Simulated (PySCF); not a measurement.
# B3LYP/STO-3G run of [AlH4]− (SMILES [H][Al-]([H])([H])[H])

Aim: the vertical singlet–triplet gap of [AlH4]− at B3LYP/STO-3G, from 2 runs. Input form: a Python script.

The results are computed with PySCF 2.14.0.

12 further runs of the same task are left out: 1 that didn't finish, 11 set aside as unsound or not needed.

### Step 1. The structure to begin with

[AlH4]−: 5 atoms, total charge -1, spin state singlet. As SMILES, `[H][Al-]([H])([H])[H]`. The shape comes from GFN2-xTB, which is rough for such elements, and wasn't checked as a minimum.

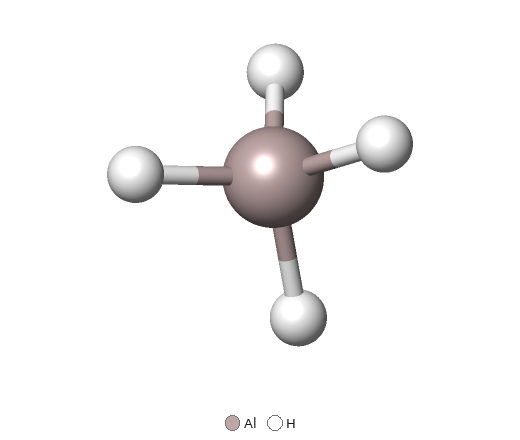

The structure, seen from a chosen angle (aluminium light grey, hydrogen white).

### Step 2. The energy at B3LYP/STO-3G

Contents of input.py:

```python
from pyscf import gto, dft

molecule = gto.Mole()
molecule.atom = [
    ('Al', (-0.001450, -0.001080, -0.000010)),
    ('H', (0.012860, -0.019320, 1.627070)),
    ('H', (1.530040, 0.013000, -0.552880)),
    ('H', (-0.773910, 1.334120, -0.520140)),
    ('H', (-0.767540, -1.326720, -0.554050)),
]
molecule.basis = 'sto-3g'
molecule.verbose = 3
molecule.spin = 0
molecule.max_memory = 1860
molecule.charge = -1
molecule.build()

mf = dft.RKS(molecule, xc='b3lyp')
mf.conv_tol = 1e-10
mf.grids.level = 5
mf.kernel()
if not mf.converged:
    mf = mf.newton().run(mf.mo_coeff, mf.mo_occ)

e_final = mf.e_tot
print('Final energy', e_final)
```

Run with:

```console
OMP_NUM_THREADS=1 python input.py
```

Log:

```text
converged SCF energy = -241.768400923599
Final energy -241.76840092359902
```

Wall time 1.5 s (1 thread of Arm Neoverse V2, shared host); peak memory 0.17 GiB.

### Step 3. The triplet at the same level

Contents of mol.xyz:

```xyz
5

Al    -0.001450    -0.001080    -0.000010
H      0.012860    -0.019320     1.627070
H      1.530040     0.013000    -0.552880
H     -0.773910     1.334120    -0.520140
H     -0.767540    -1.326720    -0.554050
```

Contents of run.py:

```python
from pyscf import gto, dft

system = gto.M(
    atom='mol.xyz',
    spin=2,
    max_memory=1860,
    basis='sto-3g',
    charge=-1,
    verbose=3,
)

mf = dft.UKS(system)
mf.xc = 'b3lyp'
mf.grids.level = 5
mf.conv_tol = 1e-10
mf.kernel()
if not mf.converged:
    mf = mf.newton().run(mf.mo_coeff, mf.mo_occ)

etot = mf.e_tot
print(f'total energy: {etot:.8f} hartree')
```

Run with:

```console
OMP_NUM_THREADS=1 python run.py
```

Log:

```text
WARN: HOMO 0.192814978575294 >= LUMO -0.29618888933464

WARN: HOMO 0.510947981945706 >= LUMO 0.179408162226783

WARN: HOMO 0.535444263536158 >= LUMO 0.166921785666587

WARN: HOMO 0.535966131849495 >= LUMO 0.173118690374428

WARN: HOMO 0.529331530530767 >= LUMO 0.177091202630619

WARN: HOMO 0.52728550019874 >= LUMO 0.180506512191112

WARN: HOMO 0.526707992892555 >= LUMO 0.182087121061112

WARN: HOMO 0.525914970902039 >= LUMO 0.182871770015698

WARN: HOMO 0.525316106337057 >= LUMO 0.183289799089316

WARN: HOMO 0.523034118092044 >= LUMO 0.184994613234671

WARN: HOMO 0.523184055795975 >= LUMO 0.185163264022633

WARN: HOMO 0.520483064462141 >= LUMO 0.188420543587858

WARN: HOMO 0.521963227064483 >= LUMO 0.186513113270371

WARN: HOMO 0.523223935607936 >= LUMO 0.185394635240575

WARN: HOMO 0.521939524444929 >= LUMO 0.187005037399822

WARN: HOMO 0.522276652173089 >= LUMO 0.186517106777463

WARN: HOMO 0.522249316691134 >= LUMO 0.186542485106189

WARN: HOMO 0.52214419053331 >= LUMO 0.186677914944286

WARN: HOMO 0.522158861832906 >= LUMO 0.186659989858918

WARN: HOMO 0.522158538729363 >= LUMO 0.186660061217456

WARN: HOMO 0.522154352975468 >= LUMO 0.186667905783818

WARN: HOMO 0.522155034945139 >= LUMO 0.186666761038574

WARN: HOMO 0.522155066676132 >= LUMO 0.186666800996873

WARN: HOMO 0.522155052781352 >= LUMO 0.186666798102759

converged SCF energy = -241.329485384909  <S^2> = 2.0004847  2S+1 = 3.0003231
total energy: -241.32948538 hartree
```

It took 5.4 s on 1 thread of Arm Neoverse V2, shared host; peak memory 0.18 GiB.

### Step 4. What came out

Level: B3LYP/STO-3G.

| quantity | value |
| --- | --- |
| singlet: total energy | -241.76840 Eh |
| singlet: HOMO energy | 2.39 eV |
| singlet: LUMO energy | 16.83 eV |
| singlet: HOMO–LUMO gap (to an unbound level, set by the basis) | 14.44 eV |
| triplet: total energy | -241.32949 Eh |
| triplet: HOMO energy (highest over α and β) | 14.21 eV |
| triplet: ⟨S²⟩ | 2.000 |
| vertical energy of the triplet above the singlet | 11.944 eV |

What this shows: At this shape the triplet lies 11.94 eV (275 kcal/mol) above the singlet. For an anion a state so high probably lies above electron detachment. In a minimal basis such a difference can be off by several eV, whatever the method. The HOMO (singlet) lies at positive energy, 2.39 eV; only total energies tell whether the electron is bound. The HOMO (triplet) lies at positive energy, 14.21 eV; only total energies tell whether the electron is bound.
